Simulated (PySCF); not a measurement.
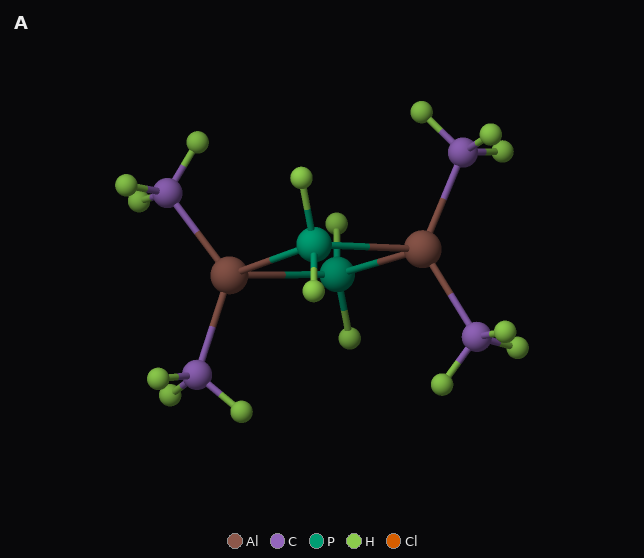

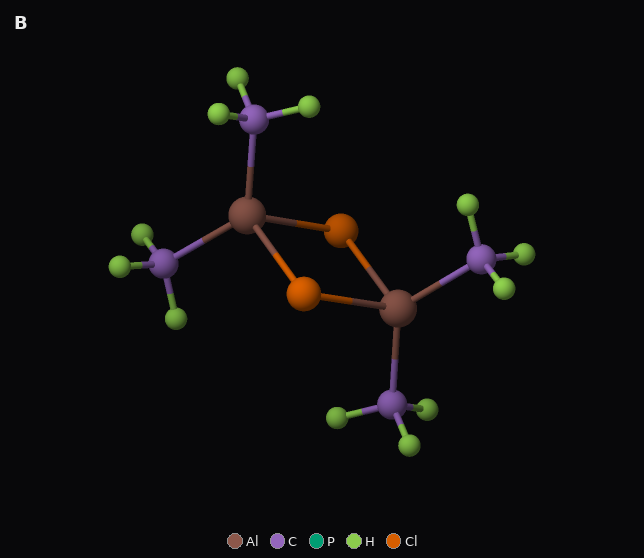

Two related species, optimised with PBE0-D3(BJ)/def2-SVP; properties computed with PySCF 2.14.0. Both: charge 0, singlet.

What are A and B?

Answer. A is (Me2Al-mu-PH2)2, B is (Me2Al-mu-Cl)2.

Compare them. With PBE/pcSseg-1 (pcSseg-2 on Al): dipole moment (D), HOMO–LUMO gap (eV), HOMO energy (Kohn–Sham orbital) (eV). With B3LYP/def2-SVPD: lowest vertical singlet excitation (eV), mean static polarisability (bohr³).

```tsv
quantity	A	B
dipole moment (D)	0.09	0.02
HOMO–LUMO gap (eV)	4.23	5.92
HOMO energy (Kohn–Sham orbital) (eV)	−5.85	−6.47
lowest vertical singlet excitation (eV)	4.77	6.44
mean static polarisability (bohr³)	164.1	127.7
```

Each is one conformer, and no frequency run is at hand to confirm it as a minimum.

Timing: 6 timed runs behind this (inputs of 20 to 24 atoms) took 24 s to 2.8 min of wall time each (median 42 s), on 2 threads of AMD EPYC 9R45. The hosts were shared with other jobs, which can slow a run.
